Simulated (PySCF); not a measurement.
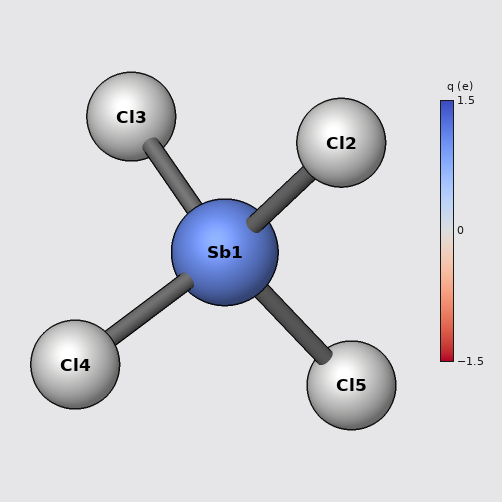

Atoms are coloured by their Mulliken charges. State: charge +1, singlet. The computed structure is the end point of a B3LYP/def2-SVP with core potentials optimisation. Method: RKS-based B3LYP, Sb def2-SVP with ECP28, Cl def2-SVP; scalar-relativistic core potentials; density fitting (PySCF 2.14.0).

Give the Mulliken charges atom by atom.

| atom | value (e) |
| --- | --- |
| Sb1 | 1.03 |
| Cl2 | −0.01 |
| Cl3 | −0.01 |
| Cl4 | −0.01 |
| Cl5 | −0.01 |

Mulliken values depend strongly on the basis set and can even reverse the polarity of a bond.

Time and hardware: the PySCF run behind this (5 atoms in its input) took 37 s of wall time on 2 threads of Arm Neoverse N1. The host was shared, so the time is rough.
